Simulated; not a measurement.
# Dielectric response of LiBr (001) films, part 3 of 5

How well do thin rocksalt LiBr (001) films screen a perpendicular field?

Plane-wave DFT, r2SCAN, built-in PAW.

So far. Step 6 (Response with the atoms held, 6 atoms, units 3): The induced dipole is that of a conductor 5.98 Å thick. Step 7 (Field on, atoms free, 6 atoms, field 0.05 V/Å): The dipole is 0.0334 e·Å, and the gap on the mesh 5.674 eV.

## (8) Relaxing in the field, 6 atoms, field -0.05 V/Å

The opposite sign, again from the field-free geometry; the difference of the two cancels what relaxes without a field.

File input.yaml:

```yaml
crystal:
  lattice:
    - [3.8890873, 0.0, 0.0]
    - [0.0, 3.8890873, 0.0]
    - [0.0, 0.0, 23.5]
  atoms:
    - { symbol: Li, position: [0.5, 0.5, 0.3895865931] }
    - { symbol: Br, position: [0.0, 0.0, 0.3816693849] }
    - { symbol: Li, position: [0.0, 0.0, 0.4999999998] }
    - { symbol: Br, position: [0.5, 0.5, 0.5] }
    - { symbol: Li, position: [0.5, 0.5, 0.6104134067] }
    - { symbol: Br, position: [0.0, 0.0, 0.6183306155] }
kpoints:
  mp_grid: { grid: [8, 8, 1] }
hamiltonian:
  xc: r2scan
scf:
  occupations: { method: fixed }
  convergence: { dr2_threshold: 1.0e-10 }
efield:
  axis: 3
  dipole_correction: true
  ramp_position: 0.97
  ramp_width: 0.06
  amplitude: -0.05
relax:
  f_tol: 0.0006
  max_steps: 70
output:
  write_potential: true
  write_density: true
  volumetric_format: npy
```

The run is started by

```console
> dft run input.yaml --threads 4 --pin off --max-ram 8192MiB --backend cpu --events-out ev --progress --plain --runs-dir out
```

Numbers of over 12 decimals in the logs are rounded to 6 here.

Log:

```text
[...]
Crystal: 6 atoms, lattice volume = 355.438 Å³
Basis set: ecut = 500 eV, 8949 PW (Γ), exchange–correlation on 120×120×720 points (64 copies of the dense FFT grid, shifted against one another)
Bands: 21, of which v1, the nominal top of the filled ones, is band 15 counted from 1 (14 counted from 0)
Symmetry: 8 space group operations
k-points: 15 of 64
[...]
F+E_penalty+E_count = -9004.08037679 eV   max|allowed force component| = 2.975e-4 eV/Å
  atoms:
    - { symbol: Li, position: [0.5, 0.5, 0.389373] }
    - { symbol: Br, position: [1.9200479592416746e-19, 0.0, 0.381833] }
    - { symbol: Li, position: [-2.691899670058148e-19, 0.0, 0.499771] }
    - { symbol: Br, position: [0.5, 0.5, 0.500070] }
    - { symbol: Li, position: [0.5, 0.5, 0.610350] }
    - { symbol: Br, position: [3.208385852335732e-19, 0.0, 0.618604] }
[key lines of the parts left out:]
SCF converged after 3 iterations
Free energy (F): -9004.080377 eV
Fermi energy:    -3.899955 eV
Dipole field:    D = -0.017019 V/Å  (p = -0.033429 e·Å, saw-weighted, corrected)
```

The job ended after 60 s (4 threads of Arm Neoverse N1, shared host; peak memory 1.2 GiB).

The steps of the relaxation:

| step | energy less that of the first step (eV) | largest force component (eV/Å) |
| --- | --- | --- |
| 1 | 0.0000 | 0.0193 |
| 2 | 0.0003 | 0.0327 |
| 3 | -0.0002 | 0.0023 |
| 4 | -0.0002 | 0.0010 |
| 5 | -0.0002 | 0.0003 |

Relaxation step 2 was tried and not accepted.

Forces are held to the 8 operations that the run works with; a distortion that breaks them can't arise in this run.

Final coordinates:

```xyz
6
Lattice="3.8891 0.0000 0.0000 0.0000 3.8891 0.0000 0.0000 0.0000 23.5000" Properties=species:S:1:pos:R:3
Li    1.9445    1.9445    9.1503
Br    0.0000    0.0000    8.9731
Li    0.0000    0.0000   11.7446
Br    1.9445    1.9445   11.7516
Li    1.9445    1.9445   14.3432
Br    0.0000    0.0000   14.5372
```

The relaxation took 5 steps and lowered the energy by 2.1e-4 eV; the largest force on the free atoms ends at 3.0e-4 eV/Å.

The dipole is -0.0334 e·Å, and the gap on the mesh 5.674 eV.

## (9) Response with the atoms relaxed, 6 atoms, units 3

This step: plane-wave DFT, r2SCAN, built-in PAW; response to a field along the normal, atoms relaxed.

The two relaxed runs give the static response.

Numbers from this step:

```yaml
equivalent_conductor_thickness_p_eps_0ae: 7.999 Å
distance_between_the_outer_atoms: 5.564 Å
```

Local field over the applied field, running mean. From the potentials at -0.05 and 0.05 V/Å; running mean over 2.75 Å, taken twice. Local field over applied field against z:

| z (Å) | local field over applied field |
| --- | --- |
| 5 | 0.976 |
| 6 | 0.782 |
| 7 | 0.663 |
| 8 | 0.431 |
| 9 | 0.402 |
| 10 | 0.0773 |
| 11 | -0.0181 |
| 12 | -0.163 |
| 13 | 0.0409 |
| 14 | 0.218 |
| 15 | 0.437 |
| 16 | 0.548 |
| 17 | 0.710 |
| 18 | 0.910 |
| 19 | 0.994 |

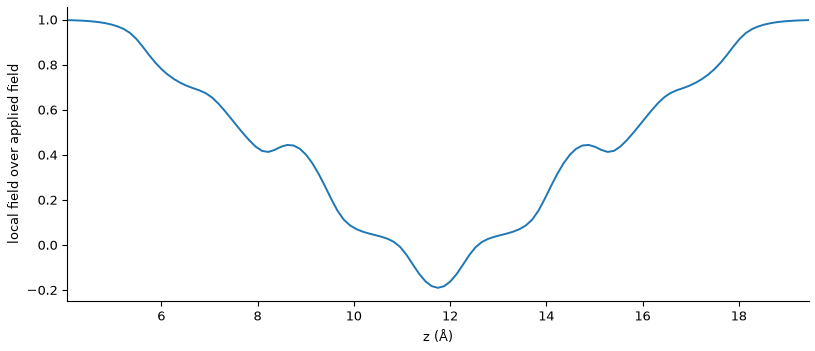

Local field over applied field, plotted against z.

The induced dipole is that of a conductor 8.00 Å thick.

## (10) Relaxing the film, 10 atoms, units 5

This step: plane-wave DFT, r2SCAN, built-in PAW.

System of this step: LiBr (001), 5 units. The cell holds 10 atoms: 5 Li and 5 Br. Its edges and angles: a = 3.889 Å, b = 3.889 Å, c = 29.000 Å, α = 90.0°, β = 90.0°, γ = 90.0°. It derives from LiBr (rocksalt LiBr). Vacuum lies along c.

The next thickness, treated alike, so that differences show the interior and the faces cancel.

File input.yaml:

```yaml
crystal:
  lattice:
    - [3.8890873, 0.0, 0.0]
    - [0.0, 3.8890873, 0.0]
    - [0.0, 0.0, 29.0]
  atoms:
    - { symbol: Li, position: [0.5, 0.5, 0.3103448276] }
    - { symbol: Br, position: [0.0, 0.0, 0.3103448276] }
    - { symbol: Li, position: [0.0, 0.0, 0.4051724138] }
    - { symbol: Br, position: [0.5, 0.5, 0.4051724138] }
    - { symbol: Li, position: [0.5, 0.5, 0.5] }
    - { symbol: Br, position: [0.0, 0.0, 0.5] }
    - { symbol: Li, position: [0.0, 0.0, 0.5948275862] }
    - { symbol: Br, position: [0.5, 0.5, 0.5948275862] }
    - { symbol: Li, position: [0.5, 0.5, 0.6896551724] }
    - { symbol: Br, position: [0.0, 0.0, 0.6896551724] }
kpoints:
  mp_grid: { grid: [8, 8, 1] }
hamiltonian:
  xc: r2scan
scf:
  occupations: { method: fixed }
  convergence: { dr2_threshold: 1.0e-09 }
efield:
  axis: 3
  dipole_correction: true
  ramp_position: 0.97
  ramp_width: 0.06
relax:
  f_tol: 0.003
  max_steps: 100
output:
  write_potential: true
  write_density: true
  volumetric_format: npy
```

Log:

```text
[...]
Crystal: 10 atoms, lattice volume = 438.625 Å³
Basis set: ecut = 500 eV, 11065 PW (Γ), exchange–correlation on 120×120×864 points (64 copies of the dense FFT grid, shifted against one another)
Bands: 35, of which v1, the nominal top of the filled ones, is band 25 counted from 1 (24 counted from 0)
Symmetry: 8 space group operations
k-points: 15 of 64
[...]
- { symbol: Br, position: [0, 0.0, 0.309401] }
    - { symbol: Li, position: [0, 0.0, 0.403240] }
    - { symbol: Br, position: [0.5, 0.5, 0.406140] }
    - { symbol: Li, position: [0.5, 0.5, 0.500000] }
    - { symbol: Br, position: [0, 0.0, 0.500000] }
    - { symbol: Li, position: [0, 0.0, 0.596760] }
    - { symbol: Br, position: [0.5, 0.5, 0.593860] }
    - { symbol: Li, position: [0.5, 0.5, 0.683156] }
    - { symbol: Br, position: [0, 0.0, 0.690599] }
[key lines of the parts left out:]
SCF converged after 3 iterations
Free energy (F): -15007.017113 eV
Fermi energy:    -2.859465 eV
Dipole field:    D = -0.000000 V/Å  (p = -0.000000 e·Å, saw-weighted, corrected)
Work function:   Φ+ = 6.9270 eV   Φ− = 6.9270 eV
```

Run time: 1.9 min. Hardware: 4 threads; peak memory 1.5 GiB.

Step by step:

| step | energy less that of the first step (eV) | largest force component (eV/Å) |
| --- | --- | --- |
| 1 | 0.0000 | 0.2957 |
| 2 | -0.0307 | 0.2670 |
| 3 | -0.0658 | 0.0189 |
| 4 | -0.0662 | 0.0083 |
| 5 | -0.0662 | 0.0018 |

The run keeps the 8 symmetry operations that it works with, so distortions that break them were not tested.

The atoms that moved most (Å):

| atom | dx | dy | dz | length |
| --- | --- | --- | --- | --- |
| Li9 | 0.000 | 0.000 | -0.188 | 0.188 |
| Li1 | 0.000 | 0.000 | 0.188 | 0.188 |
| Li7 | 0.000 | 0.000 | 0.056 | 0.056 |
| Li3 | 0.000 | 0.000 | -0.056 | 0.056 |
| Br4 | 0.000 | 0.000 | 0.028 | 0.028 |
| Br8 | 0.000 | 0.000 | -0.028 | 0.028 |
| Br2 | 0.000 | 0.000 | -0.027 | 0.027 |
| Br10 | 0.000 | 0.000 | 0.027 | 0.027 |

The relaxation took 5 steps and lowered the energy by 0.066 eV; the largest force on the free atoms ends at 0.0018 eV/Å.

The gap is 5.73 eV, with the valence edge 6.93 eV and the conduction edge 1.19 eV under the upper vacuum level.

## (11) The relaxed film, single point, 10 atoms, units 5

The next thickness, treated alike, so that differences show the interior and the faces cancel.

input.yaml, the sections that differ from step 10:

```yaml
crystal:
  lattice:
    - [3.8890873, 0.0, 0.0]
    - [0.0, 3.8890873, 0.0]
    - [0.0, 0.0, 29.0]
  atoms:
    - { symbol: Li, position: [0.5, 0.5, 0.3168436777] }
    - { symbol: Br, position: [0.0, 0.0, 0.3094011824] }
    - { symbol: Li, position: [0.0, 0.0, 0.4032401276] }
    - { symbol: Br, position: [0.5, 0.5, 0.4061395435] }
    - { symbol: Li, position: [0.5, 0.5, 0.4999999999] }
    - { symbol: Br, position: [0.0, 0.0, 0.5000000004] }
    - { symbol: Li, position: [0.0, 0.0, 0.5967598725] }
    - { symbol: Br, position: [0.5, 0.5, 0.5938604566] }
    - { symbol: Li, position: [0.5, 0.5, 0.6831563219] }
    - { symbol: Br, position: [0.0, 0.0, 0.6905988175] }
output:
  eigenvalues: true
  write_potential: true
  write_density: true
  volumetric_format: npy
  elf: true
# kpoints, hamiltonian, scf, efield: as in step 10
# relax: removed
```

Log:

```text
[...]
Crystal: 10 atoms, lattice volume = 438.625 Å³
Basis set: ecut = 500 eV, 11065 PW (Γ), exchange–correlation on 120×120×864 points (64 copies of the dense FFT grid, shifted against one another)
Bands: 35, of which v1, the nominal top of the filled ones, is band 25 counted from 1 (24 counted from 0)
Symmetry: 8 space group operations
k-points: 15 of 64
[...]
k-point 1: bands = [... 21 lower, -3.0579, -3.0178, -2.9411, -2.8694, 3.1899, 3.2896, 3.9806, 4.4035, ... 6 higher]
  k-point 2: bands = [... 21 lower, -3.1098, -3.0778, -2.9521, -2.8595, 3.7029, 3.7301, 4.0972, 4.4488, ... 6 higher]
  k-point 14: bands = [... 21 lower, -4.0949, -3.8785, -3.4522, -3.4522, 4.2270, 4.3940, 4.3975, 5.0427, ... 6 higher]
[key lines of the parts left out:]
SCF converged after 11 iterations
Free energy (F): -15007.017113 eV
Fermi energy:    -2.859467 eV
Dipole field:    D = -0.000000 V/Å  (p = -0.000000 e·Å, saw-weighted, corrected)
Work function:   Φ+ = 6.9270 eV   Φ− = 6.9270 eV
```

Elapsed: 39 s, on 4 threads; peak memory 1.4 GiB; 2.5 min of CPU time.

The gap is 5.73 eV, with the valence edge 6.93 eV and the conduction edge 1.19 eV under the upper vacuum level.

## (12) Single point, 10 atoms, units 5, field 0.1 V/Å

Edit input.yaml of step 11 so:

```diff
@@ -22,3 +22,3 @@
   occupations: { method: fixed }
-  convergence: { dr2_threshold: 1.0e-09 }
+  convergence: { dr2_threshold: 1.0e-10 }
 efield:
@@ -28,4 +28,4 @@
   ramp_width: 0.06
+  amplitude: 0.1
 output:
-  eigenvalues: true
   write_potential: true
@@ -33,2 +33 @@
   volumetric_format: npy
-  elf: true
```

Log:

```text
[...]
Crystal: 10 atoms, lattice volume = 438.625 Å³
Basis set: ecut = 500 eV, 11065 PW (Γ), exchange–correlation on 120×120×864 points (64 copies of the dense FFT grid, shifted against one another)
Bands: 35, of which v1, the nominal top of the filled ones, is band 25 counted from 1 (24 counted from 0)
Symmetry: 8 space group operations
k-points: 15 of 64
[...]
k-point 0: bands = [... 21 lower, -3.0588, -2.9924, -2.8205, -2.8205, 2.7376, 3.1841, 3.7422, 4.0740, ... 6 higher]
  k-point 1: bands = [... 21 lower, -3.0404, -3.0331, -2.9068, -2.8036, 2.9973, 3.4440, 3.8931, 4.1554, ... 6 higher]
  k-point 2: bands = [... 21 lower, -3.1309, -3.0121, -2.9836, -2.7675, 3.4622, 3.9391, 4.0924, 4.4005, ... 6 higher]
  k-point 14: bands = [... 21 lower, -4.0647, -3.8789, -3.6250, -3.2801, 4.1263, 4.3900, 4.4764, 5.0556, ... 6 higher]
[key lines of the parts left out:]
SCF converged after 11 iterations
Free energy (F): -15007.021183 eV
Fermi energy:    -2.719576 eV
Dipole field:    D = 0.033588 V/Å  (p = 0.081416 e·Å, saw-weighted, corrected)
```

The job ended after 39 s (4 threads; peak memory 1.4 GiB).

The dipole is 0.0814 e·Å, and the gap on the mesh 5.457 eV.

## (13) Single point, 10 atoms, units 5, field -0.1 V/Å

Edit input.yaml of step 12 so:

```diff
@@ -28,3 +28,3 @@
   ramp_width: 0.06
-  amplitude: 0.1
+  amplitude: -0.1
 output:
```

Log:

```text
[...]
Crystal: 10 atoms, lattice volume = 438.625 Å³
Basis set: ecut = 500 eV, 11065 PW (Γ), exchange–correlation on 120×120×864 points (64 copies of the dense FFT grid, shifted against one another)
Bands: 35, of which v1, the nominal top of the filled ones, is band 25 counted from 1 (24 counted from 0)
Symmetry: 8 space group operations
k-points: 15 of 64
[...]
k-point 0: bands = [... 21 lower, -3.0588, -2.9924, -2.8205, -2.8205, 2.7376, 3.1841, 3.7422, 4.0740, ... 6 higher]
  k-point 1: bands = [... 21 lower, -3.0404, -3.0331, -2.9068, -2.8036, 2.9973, 3.4440, 3.8931, 4.1554, ... 6 higher]
  k-point 2: bands = [... 21 lower, -3.1309, -3.0121, -2.9836, -2.7675, 3.4622, 3.9391, 4.0924, 4.4005, ... 6 higher]
  k-point 14: bands = [... 21 lower, -4.0647, -3.8789, -3.6250, -3.2801, 4.1263, 4.3900, 4.4764, 5.0556, ... 6 higher]
[key lines of the parts left out:]
SCF converged after 11 iterations
Free energy (F): -15007.021183 eV
Fermi energy:    -2.719576 eV
Dipole field:    D = -0.033588 V/Å  (p = -0.081416 e·Å, saw-weighted, corrected)
```

Wall time 39 s (4 threads); peak memory 1.4 GiB; 2.5 min of CPU time.

The dipole is -0.0814 e·Å, and the gap on the mesh 5.457 eV.

## (14) Response with the atoms held, 10 atoms, units 5

This step: plane-wave DFT, r2SCAN, built-in PAW; response to a field along the normal, atoms held.

Local field over the applied field, running mean. From the potentials at -0.1 and 0.1 V/Å; running mean over 2.75 Å, taken twice. Table of local field over applied field by z:

| z (Å) | local field over applied field |
| --- | --- |
| 6 | 0.922 |
| 8 | 0.538 |
| 10 | 0.309 |
| 12 | 0.313 |
| 14 | 0.311 |
| 16 | 0.313 |
| 18 | 0.309 |
| 20 | 0.371 |
| 22 | 0.759 |
| 24 | 0.987 |

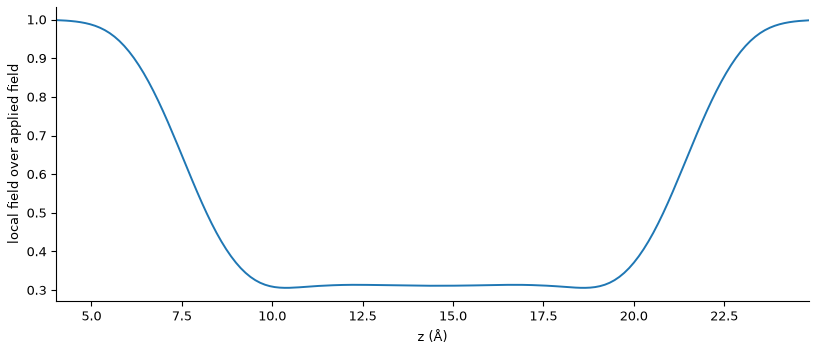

Local field over applied field against z.

The induced dipole is that of a conductor 9.74 Å thick.

## (15) Field on, atoms free, 10 atoms, units 5, field 0.05 V/Å

This step: plane-wave DFT, r2SCAN, built-in PAW.

The same pair of relaxations in the field for this thickness.

Edit input.yaml of step 13 so:

```diff
@@ -28,3 +28,6 @@
   ramp_width: 0.06
-  amplitude: -0.1
+  amplitude: 0.05
+relax:
+  f_tol: 0.0006
+  max_steps: 70
 output:
```

Log:

```text
[...]
Crystal: 10 atoms, lattice volume = 438.625 Å³
Basis set: ecut = 500 eV, 11065 PW (Γ), exchange–correlation on 120×120×864 points (64 copies of the dense FFT grid, shifted against one another)
Bands: 35, of which v1, the nominal top of the filled ones, is band 25 counted from 1 (24 counted from 0)
Symmetry: 8 space group operations
k-points: 15 of 64
[...]
- { symbol: Br, position: [0, 0.0, 0.309283] }
    - { symbol: Li, position: [0, 0.0, 0.403410] }
    - { symbol: Br, position: [0.5, 0.5, 0.406098] }
    - { symbol: Li, position: [0.5, 0.5, 0.500135] }
    - { symbol: Br, position: [0, 0.0, 0.499865] }
    - { symbol: Li, position: [0, 0.0, 0.596876] }
    - { symbol: Br, position: [0.5, 0.5, 0.593738] }
    - { symbol: Li, position: [0.5, 0.5, 0.683218] }
    - { symbol: Br, position: [0, 0.0, 0.690389] }
[key lines of the parts left out:]
SCF converged after 3 iterations
Free energy (F): -15007.018465 eV
Fermi energy:    -2.856987 eV
Dipole field:    D = 0.022256 V/Å  (p = 0.053950 e·Å, saw-weighted, corrected)
```

Wall time 1.8 min (4 threads); peak memory 1.5 GiB.

The steps of the relaxation:

| step | energy less that of the first step (eV) | largest force component (eV/Å) |
| --- | --- | --- |
| 1 | 0.0000 | 0.0208 |
| 2 | 0.0001 | 0.0332 |
| 3 | -0.0003 | 0.0026 |
| 4 | -0.0003 | 0.0008 |
| 5 | -0.0003 | 0.0004 |

Relaxation step 2 was tried and not accepted.

The run keeps the 8 symmetry operations that it works with, so distortions that break them were not tested.

The relaxed structure:

```xyz
10
Lattice="3.8891 0.0000 0.0000 0.0000 3.8891 0.0000 0.0000 0.0000 29.0000" Properties=species:S:1:pos:R:3
Li    1.9445    1.9445    9.1927
Br    0.0000    0.0000    8.9692
Li    0.0000    0.0000   11.6989
Br    1.9445    1.9445   11.7768
Li    1.9445    1.9445   14.5039
Br    0.0000    0.0000   14.4961
Li    0.0000    0.0000   17.3094
Br    1.9445    1.9445   17.2184
Li    1.9445    1.9445   19.8133
Br    0.0000    0.0000   20.0213
```

The relaxation took 5 steps and lowered the energy by 3.4e-4 eV; the largest force on the free atoms ends at 4.3e-4 eV/Å.

The dipole is 0.0539 e·Å, and the gap on the mesh 5.722 eV.

## (16) Field on, atoms free, 10 atoms, units 5, field -0.05 V/Å

The opposite sign, again from the field-free geometry; the difference of the two cancels what relaxes without a field.

Edit input.yaml of step 15 so:

```diff
@@ -28,3 +28,3 @@
   ramp_width: 0.06
-  amplitude: 0.05
+  amplitude: -0.05
 relax:
```

Log:

```text
[...]
Crystal: 10 atoms, lattice volume = 438.625 Å³
Basis set: ecut = 500 eV, 11065 PW (Γ), exchange–correlation on 120×120×864 points (64 copies of the dense FFT grid, shifted against one another)
Bands: 35, of which v1, the nominal top of the filled ones, is band 25 counted from 1 (24 counted from 0)
Symmetry: 8 space group operations
k-points: 15 of 64
[...]
- { symbol: Br, position: [0, 0.0, 0.309611] }
    - { symbol: Li, position: [0, 0.0, 0.403124] }
    - { symbol: Br, position: [0.5, 0.5, 0.406262] }
    - { symbol: Li, position: [0.5, 0.5, 0.499865] }
    - { symbol: Br, position: [0, 0.0, 0.500135] }
    - { symbol: Li, position: [0, 0.0, 0.596590] }
    - { symbol: Br, position: [0.5, 0.5, 0.593902] }
    - { symbol: Li, position: [0.5, 0.5, 0.683012] }
    - { symbol: Br, position: [0, 0.0, 0.690717] }
[key lines of the parts left out:]
SCF converged after 3 iterations
Free energy (F): -15007.018465 eV
Fermi energy:    -2.856987 eV
Dipole field:    D = -0.022256 V/Å  (p = -0.053950 e·Å, saw-weighted, corrected)
```

Wall time 1.8 min (4 threads); peak memory 1.5 GiB.

Step by step:

| step | energy less that of the first step (eV) | largest force component (eV/Å) |
| --- | --- | --- |
| 1 | 0.0000 | 0.0208 |
| 2 | 0.0001 | 0.0332 |
| 3 | -0.0003 | 0.0026 |
| 4 | -0.0003 | 0.0008 |
| 5 | -0.0003 | 0.0004 |

Relaxation step 2 was tried and not accepted.

Forces are held to the 8 operations that the run works with; a distortion that breaks them can't arise in this run.

The relaxation took 5 steps and lowered the energy by 3.4e-4 eV; the largest force on the free atoms ends at 4.3e-4 eV/Å.

The dipole is -0.0539 e·Å, and the gap on the mesh 5.722 eV.

## (17) Response with the atoms relaxed, 10 atoms, units 5

This step: plane-wave DFT, r2SCAN, built-in PAW; response to a field along the normal, atoms relaxed.

Local field over the applied field, running mean. From the potentials at -0.05 and 0.05 V/Å; running mean over 2.75 Å, taken twice. Local field over applied field against z:

| z (Å) | local field over applied field |
| --- | --- |
| 6 | 0.795 |
| 8 | 0.444 |
| 10 | 0.0829 |
| 12 | -0.0209 |
| 14 | 0.130 |
| 16 | 0.0782 |
| 18 | 0.0132 |
| 20 | 0.371 |
| 22 | 0.677 |
| 24 | 0.978 |

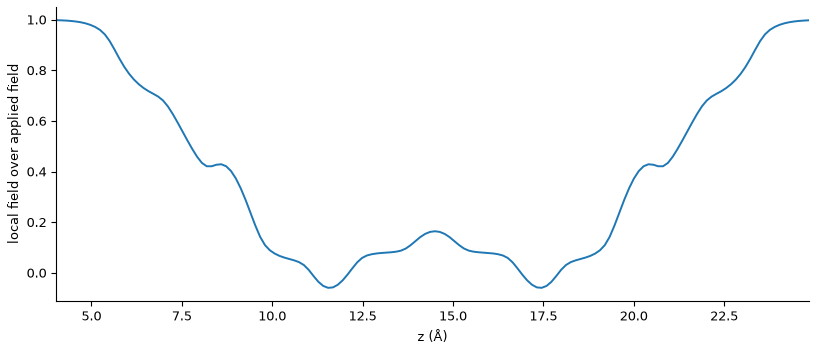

Local field over applied field against z.

The induced dipole is that of a conductor 12.91 Å thick.

(Part 3 of 5 ends here.)

[Logs are printed without paths, hosts, clocks, repeated set-up lines and the standing remarks that a program may print on its own settings, such as how far it seeks lower states.]

[Hosts, paths, dates, database ids (printed as entryN), source tags and the programs' standing remarks are cut or masked in the printed files.]

[Maps of the electrostatic potential energy from the program leave out the sawtooth potential of an applied field or a dipole correction, so their vacuum need not be flat; planar profiles and work functions include it.]
